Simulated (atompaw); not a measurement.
**A PAW (atompaw) potential for europium, from input to tests**

Do these settings give a usable potential? It is generated, then checked for scattering, ghosts and hardness.

Program: atompaw 4.2.0.5. Reference atom: PBEsol, scalar-relativistic, spherical and spin-unpolarised. All values are calculated.

### Step 1. Starting point

The settings as typed:

```json
{
 "element": "europium (Eu, Z = 63)",
 "type": "PAW",
 "frozen core": "[Kr]",
 "valence charge": "27",
 "reference configuration": "4d10 4f7 5s2 5p6 5d0 6s2 6p0",
 "partial waves": "5s (bound): rc 1.95 bohr; 6s (bound): rc 3.00 bohr; 5p (bound): rc 2.95 bohr; 6p (bound, empty): rc 3.00 bohr; 4d (bound): rc 1.15 bohr; 5d (bound, empty): rc 3.00 bohr; 4f (bound): rc 1.35 bohr; 4f channel at 0.15 Ry: rc 1.35 bohr",
 "local potential": "vpsmatchnc scheme with l = 4 at 0.5 Ry, radius 2.20 bohr",
 "core correction": "smooth core density matched at 2.80 bohr",
 "augmentation charge": "sinc compensation charge, radius 2.35 bohr; PAW radius 3.00 bohr; waves and projectors: custom polynom vanderbiltortho"
}
```

An earlier all-electron run gives the scale for the radii.

All-electron outer shells of the reference configuration (PBEsol, scalar-relativistic, ld1.x):

| shell | level (eV) | outermost node (bohr) | outermost maximum (bohr) |
| --- | --- | --- | --- |
| 4s | -346.58 | 0.29 | 0.53 |
| 4p | -258.03 | 0.30 | 0.55 |
| 4d | -134.71 | 0.27 | 0.57 |
| 5s | -44.70 | 0.67 | 1.23 |
| 5p | -23.79 | 0.72 | 1.41 |
| 6s | -3.64 | 1.67 | 3.60 |
| 4f | -2.76 | – | 0.60 |
| 5d | -1.57 | 0.82 | 2.16 |
| 6p | -1.18 | 2.02 | 4.86 |

### Step 2. The generation run

The input, Eu.input:

```
Eu 63
GGA-PBESOL scalarrelativistic loggrid 2001 logderivrange -12 5 426
6 6 5 4 0 0
6 1 0
5 2 0
4 3 7
0 0 0
c
c
c
c
v
v
c
c
c
v
v
c
v
v
v
3
3.00 2.35 2.20 2.80
n
n
n
y
0.15
n
custom polynom vanderbiltortho sinc
4 0.5 vpsmatchnc
1.95
3.00
2.95
3.00
1.15
3.00
1.35
1.35
PWSCFOUT
UPFDX 0.0125d0 UPFXMIN -7.d0 UPFZMESH 63.d0
END
```

Launch:

```
$ atompaw < Eu.input > Eu.log
```

Output in the file Eu (summary file):

```text
 Completed calculations for Eu (AE)

 Exchange-correlation type: GGA, Perdew-Burke-Ernzerhof modified (PBEsol)

 Radial integration grid is logarithmic 
 r0 =   1.0731559E-04 h =   6.7608823E-03   n =      2001 rmax =   8.0000000E+01

 Scalar relativistic calculation

 AEatom converged in  94 iterations
   nz     =  63.00
   delta  =       4.412645649843E-15

 All Electron Orbital energies:         
  n  l      occupancy      energy
  1  0      2.0000000E+00 -3.5537313E+03
  2  0      2.0000000E+00 -5.8358960E+02
  3  0      2.0000000E+00 -1.2840475E+02
  4  0      2.0000000E+00 -2.5473072E+01
  5  0      2.0000000E+00 -3.2853144E+00
  6  0      2.0000000E+00 -2.6765154E-01
  2  1      6.0000000E+00 -5.2000392E+02
  3  1      6.0000000E+00 -1.0862002E+02
  4  1      6.0000000E+00 -1.8964652E+01
  5  1      6.0000000E+00 -1.7487584E+00
  6  1      0.0000000E+00 -8.6700301E-02
  3  2      1.0000000E+01 -8.2162869E+01
  4  2      1.0000000E+01 -9.9013251E+00
  5  2      0.0000000E+00 -1.1581323E-01
  4  3      7.0000000E+00 -2.0269022E-01

 Total energy
   Total                    :   -21680.60684694800148

 ---
 Completed calculations for Eu (SC)

 Exchange-correlation type: GGA, Perdew-Burke-Ernzerhof modified (PBEsol)

 Radial integration grid is logarithmic 
 r0 =   1.0731559E-04 h =   6.7608823E-03   n =      2001 rmax =   8.0000000E+01

 Scalar relativistic calculation

 SCatom converged in   4 iterations
   nz     =  63.00
   delta  =       9.642897711663E-15

 Valence Electron Orbital energies:         
  n  l      occupancy      energy
   5  0      2.0000000E+00 -3.2853144E+00
   6  0      2.0000000E+00 -2.6765154E-01
   5  1      6.0000000E+00 -1.7487584E+00
   6  1      0.0000000E+00 -8.6700302E-02
   4  2      1.0000000E+01 -9.9013251E+00
   5  2      0.0000000E+00 -1.1581323E-01
   4  3      7.0000000E+00 -2.0269022E-01

 Total energy
   Total                    :   -21680.60684693490839
   Valence                  :    -1110.55616825157153

 PAW parameters: 
       lmax =            3
         rc =    3.0130849334651644     
        irc =         1516
   rc_shape =    2.3621279143784335     
    rc_vloc =    2.2076991634622529     
    rc_core =    2.8161005225189091     
   Vloc: VPS match (norm-conservation) with l= 4;e=   5.0000E-01
   Projector type: polynomial pseudization + Vanderbilt ortho.
   Sinc^2 compensation charge shape zeroed at   2.3621E+00

 Number of basis functions     8
 No.   n  nodes  l      Energy         Cp coeff         Occ
  1    5    4    0   -0.3285314E+01  0.1614409E+00  0.2000000E+01
  2    6    5    0   -0.2676515E+00  0.9580019E+01  0.2000000E+01
  3    5    3    1   -0.1748758E+01  0.1497818E+01  0.6000000E+01
  4    6    4    1   -0.8670030E-01  0.3860119E+02  0.0000000E+00
  5    4    1    2   -0.9901325E+01 -0.4517057E+00  0.1000000E+02
  6    5    2    2   -0.1158132E+00  0.3820613E+02  0.0000000E+00
  7    4    0    3   -0.2026902E+00  0.6440751E+03  0.7000000E+01
  8  999    1    3    0.1500000E+00  0.7727621E+03  0.0000000E+00

 Eigenvalues of overlap operator (in the basis of projectors):
    1        3.67108538E-01
    2        1.75025697E+00
    3        2.20979357E+00
    4        3.65471726E+00
    5        9.40063350E+01
    6        2.11692879E+03
    7        5.51982844E+03
    8        1.17825361E+05

 Orbital leakage outside PAW augmentation regions
   orb  is_core?  %out_of_sphere
   1 0    T           0.00
   2 0    T          -0.00
   3 0    T          -0.00
   4 0    T           0.00
   5 0    F           0.42
   6 0    F          80.14
   2 1    T           0.00
   3 1    T           0.00
   4 1    T           0.00
   5 1    F           2.51
   6 1    F          94.77
   3 2    T           0.00
   4 2    F           0.00
   5 2    F          48.87
   4 3    F           1.46

 Summary of PAW energies
   Total valence energy     :  -1110.55618895552789
   Smooth energy            :     29.40914710074820
   One center               :  -1139.96533605627610
   Smooth kinetic           :    134.26772085070530
   Vloc energy              :    -87.35161486154033
   Smooth exch-corr         :    -21.04067449843471
   One-center xc            :   -455.39795588317276
```

Wall time 51 s (1 thread of Intel Xeon Platinum 8559C, shared host).

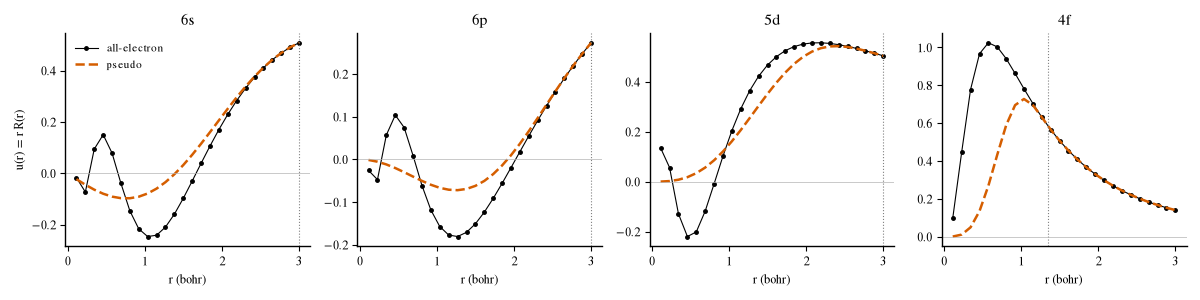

Bound waves of the atom and their pseudo partners (6s, 6p, 5d, 4f), with the matching radii dotted. The curves join 26 sampled radii, too few to resolve the innermost nodes.

### Step 3. Does it scatter like the atom?

Taken from the files of the generation run. The phase is arctan(r·u′/u) with u = r·R, unwrapped, with energies in Ry. A pole is an energy at which the radial function vanishes at the test radius. The pseudo phase is shifted by a multiple of π to meet the all-electron one at the reference energy. Levels narrower than the energy grid can be missing from the poles. The last column is the largest difference on the grid between −1 and +1 Ry.

| channel | radius (bohr) | reference (Ry) | poles AE | poles PS | window around the reference with phases within 0.05 rad (Ry) | largest difference near zero (rad) |
| --- | --- | --- | --- | --- | --- | --- |
| s | 3.01 | -0.27 | -3.24, 2.35 | -3.24, 0.16, 2.68 | below 0.0 | 3.083 |
| p | 3.01 | -0.09 | -1.60, 3.60 | -1.60, 2.91 | below 1.1 | 0.039 |
| d | 3.01 | -0.12 | 0.65 | 0.49, 2.14 | below 0.4 | 0.502 |
| f | 3.01 | -0.20 | -0.16, 3.31 | -0.16, 3.32 | the whole range | 0.000 |

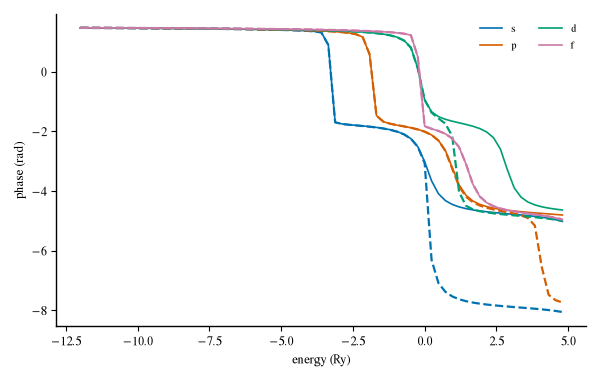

Phases by channel: all-electron solid, pseudo dashed.

### Step 4. Plane-wave convergence, by spherical Bessel functions

This step uses the generator's waves and projectors in a separate script. Basis: spherical Bessel functions vanishing at 20 bohr, q² up to the cutoff; potential fixed at the reference.

All-electron valence levels (Ry): 5s -3.2853, 6s -0.2677, 5p -1.7488, 6p -0.0867, 4d -9.9013, 5d -0.1158, 4f -0.2027. The lowest levels of each channel (Ry) by cutoff; the last column sums, over occupied levels, occupation times the distance from the level at 400 Ry. A positive value at high cutoff is not a bound level.

| cutoff (Ry) | s #1 | s #2 | p #1 | p #2 | d #1 | d #2 | f #1 | Σ f·Δε (mRy) |
| --- | --- | --- | --- | --- | --- | --- | --- | --- |
| 8 | -3.2732 | -0.2676 | -1.7467 | -0.0865 | -0.1293 | -0.0989 | 0.0941 | 99834.3 |
| 21 | -3.2853 | -0.2676 | -1.7487 | -0.0866 | -0.7906 | -0.1158 | 0.0940 | 93184.4 |
| 50 | -3.2853 | -0.2676 | -1.7488 | -0.0866 | -9.6852 | -0.1158 | -0.1525 | 2512.3 |
| 90 | -3.2853 | -0.2676 | -1.7488 | -0.0866 | -9.8919 | -0.1158 | -0.1992 | 118.6 |
| 140 | -3.2853 | -0.2676 | -1.7488 | -0.0866 | -9.9007 | -0.1158 | -0.2023 | 9.3 |
| 180 | -3.2853 | -0.2676 | -1.7488 | -0.0866 | -9.9009 | -0.1158 | -0.2026 | 4.4 |
| 260 | -3.2853 | -0.2676 | -1.7488 | -0.0866 | -9.9012 | -0.1158 | -0.2027 | 0.8 |
| 350 | -3.2853 | -0.2676 | -1.7488 | -0.0866 | -9.9013 | -0.1158 | -0.2027 | 0.1 |
| 400 | -3.2853 | -0.2676 | -1.7488 | -0.0866 | -9.9013 | -0.1158 | -0.2027 | 0.0 |

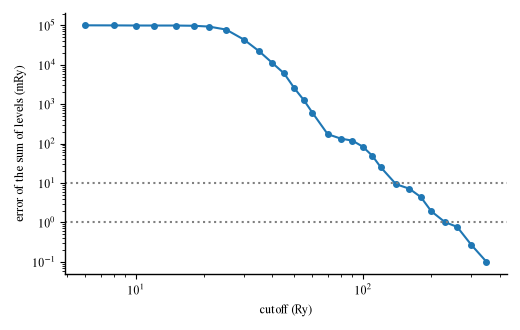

Occupation-weighted error of the valence levels against the cutoff; the dotted lines mark 10 and 1 mRy.

The sum stays within 10 mRy from 140 Ry and within 1 mRy from 260 Ry. The sum leaves out empty levels, which can need more. Ghost test: no level below the all-electron spectrum of its channel (s, p, d, f tested).

### Step 5. Results

| quantity | value |
| --- | --- |
| cutoffs for 10 and 1 mRy, occupied levels | 140 Ry and 260 Ry |
| bound ghosts | none found |
| largest phase difference near zero energy, channels read | 3.083 rad |
| lowest eigenvalue of the overlap (Bessel basis) | 0.516 (s) |
| share of valence orbitals outside the PAW sphere | 5s 0 %, 6s 80 %, 5p 3 %, 6p 95 %, 4d 0 %, 5d 49 %, 4f 1 % |
| UPF file | written |

In words: By its cutoff, 140 Ry for the looser tolerance, it is very hard. The slowest occupied level is 4d: taken alone it needs 140 Ry to come within 1 mRy, against 110 Ry for 4f. The Bessel-basis test finds no level below the valence levels. Near zero energy the largest phase difference among the channels read is 3.08 rad, in the s channel. A step near π is an extra or missing state, not a misfit of shape. The pseudo curves have a pole with no partner nearby in the atom's: s at 0.16 Ry. At positive energy that is a spurious or a displaced resonance. These are tests on the free atom; a crystal test is still owed.
